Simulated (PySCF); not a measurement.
The calculation's input:

```
from pyscf import gto, dft

system = gto.M(
    atom='start.xyz',
    max_memory=3720,
    basis='def2-tzvpd',
    verbose=3,
    spin=0,
    charge=0,
)

myscf = dft.RKS(system)
myscf.xc = 'pbe0'
myscf = myscf.density_fit(auxbasis='def2-universal-jkfit')
myscf.max_cycle = 100
myscf.conv_tol = 1e-09
myscf.grids.level = 3
myscf.kernel()
if not myscf.converged:
    myscf = myscf.newton().run(myscf.mo_coeff, myscf.mo_occ)

e_tot = myscf.e_tot
print(f'total energy: {e_tot:.8f} hartree')
grad = myscf.nuc_grad_method().kernel()
dip = myscf.dip_moment()
pop, q = myscf.mulliken_pop()
```

Run with:

```sh
OMP_NUM_THREADS=2 python calc.py
```

Geometry: PBE0-D3(BJ)/def2-SVP.

The calculation used Gaussian-basis quantum chemistry of an isolated molecule with PySCF, energy and nuclear gradient, functional PBE0 in PySCF.

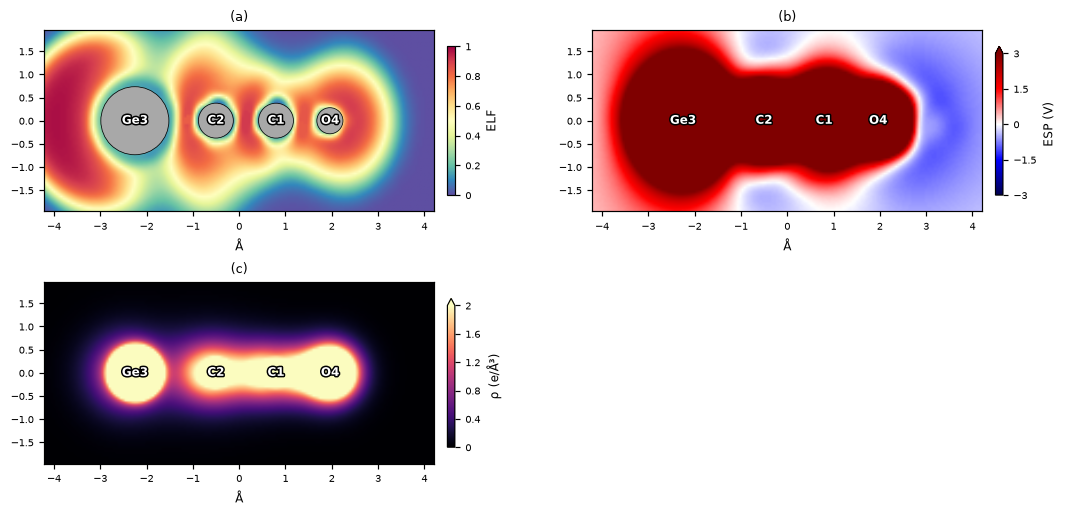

C$_{2}$GeO. (a) ELF; (b) electrostatic potential; (c) total electron density on a plane that holds the molecular axis. Grey discs cover the atomic cores in the ELF map.

> What do the fields say about this system?

The plane passes through C, Ge and O nuclei.
C–O (1.16 Å): ρ at the midpoint is about 3.8 e/Å³; the ELF peaks at about 0.85 between the atoms: a multiple bond.
C–C (1.30 Å): ρ at the midpoint is about 2.4 e/Å³; the ELF peaks at about 0.90 between the atoms: a short, multiple covalent bond.
C–Ge (1.75 Å): the density is about 1.1 e/Å³ at the midpoint; the ELF peaks at about 0.85 in the valence shell of C, 0.6 Å from its nucleus, and is about 0.40 at the midpoint.
The ELF also peaks beside O4, away from the bonds: lone-pair regions.
Outside the dense part of the molecule the potential is most negative (−1.0 V) near O4.

Cost: the PySCF run behind this (4 atoms in its input) took 40 s (wall time) on 2 threads of Intel Xeon at 2.5 GHz (Skylake/Cascade Lake). The host was shared, so the time is rough.
